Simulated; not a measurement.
# Amorphous ZrO₂: a cell of the computed structure

Amorphous ZrO₂ at 5.20 g/cm³. 84 atoms were held at 5000 K as a melt, then quenched to 300 K at 50 K/ps, with the pair potential of Pedone and co-workers (2006). After that the atoms were relaxed with PBE in the fixed cell. At this density PBE finds a pressure of −2.1 GPa: the cell would rather shrink. The frame is the periodic cell; solids at its faces reach over the edge.

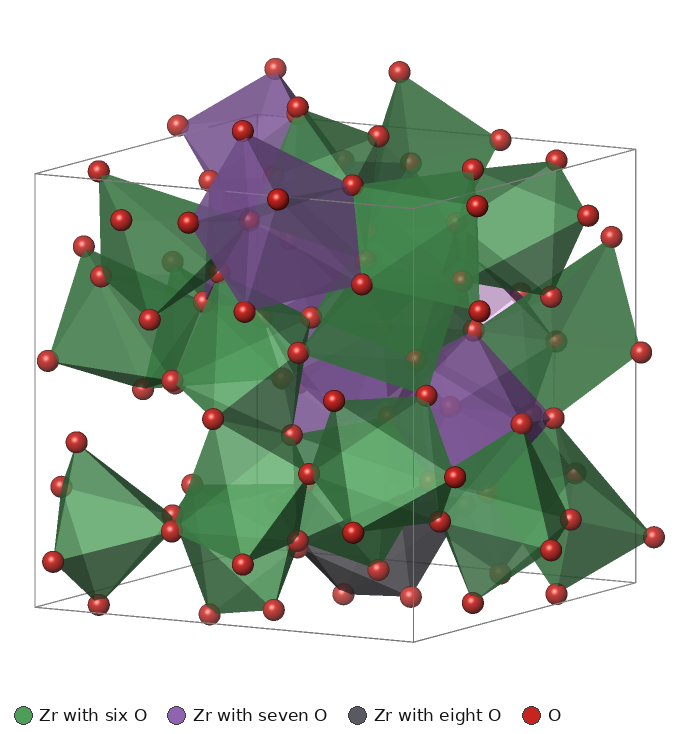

Each solid has a Zr atom inside and that atom's O neighbours at its corners; the colour tells how many there are. 18 of the 28 Zr atoms have six neighbours, 9 seven and 1 eight. Of the 140 pairs of neighbouring polyhedra, 79 share a corner, 59 an edge and 2 a face.

The run (relaxation of atoms, PBE, ZrO2, 84 atoms, k-mesh 1×1×1, cutoff 420 eV) took 57 s on 4 threads of Intel Xeon Platinum 8488C (Sapphire Rapids), shared host.
